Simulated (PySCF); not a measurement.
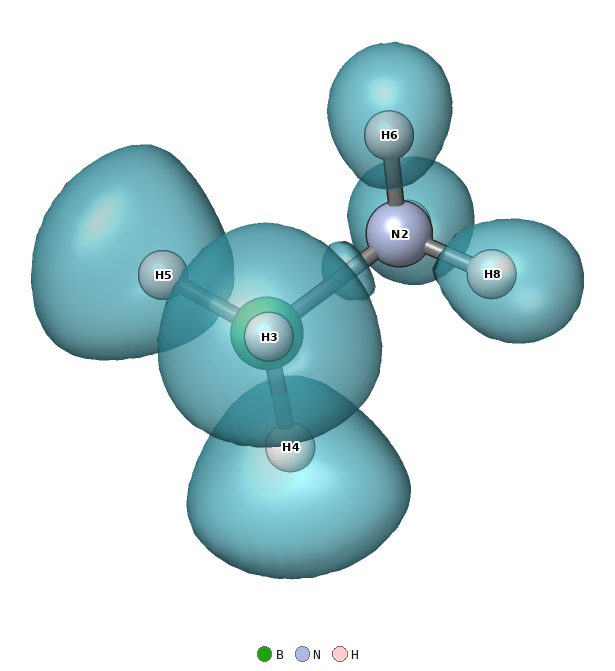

The picture shows: BH$_{6}$N (SMILES [BH3-][NH3+]). Isosurface of the ELF at 0.9 (cyan), seen at an oblique angle. Core shells and regions of very low density are left out.

Geometry: PBE0-D3(BJ)/ma-def2-SVP.

Method: DFT single point, gas phase, functional wB97X (PySCF 2.14.0, density-fitted response routines).

```xyz
8

B    -0.8256    0.1095   -0.0277
N     0.7980   -0.1009    0.0136
H    -1.2336   -0.6771   -0.8732
H    -0.9932    1.2825   -0.3379
H    -1.2152   -0.1517    1.1037
H     1.0379   -1.0596    0.2668
H     1.2320    0.5196    0.6972
H     1.2173    0.0953   -0.8955
```

> Where are the electrons localised?

The ELF exceeds this value in one region between bonded B–N atoms (shared pairs) and six regions around hydrogen nuclei.

Values along some short contacts:
B–N (1.64 Å): the ELF peaks at about 0.95 between the atoms; a polar covalent bond. N–H (1.02 Å): the ELF climbs to about 1 towards the hydrogen, as it does in any bond to H (a covalent bond by its length).

Time and hardware: the PySCF run behind this (8 atoms in its input) took 2.2 s of wall time on one thread of Arm Neoverse V2, with a peak memory of 0.44 GiB. The host was shared with other jobs, which can slow a run.
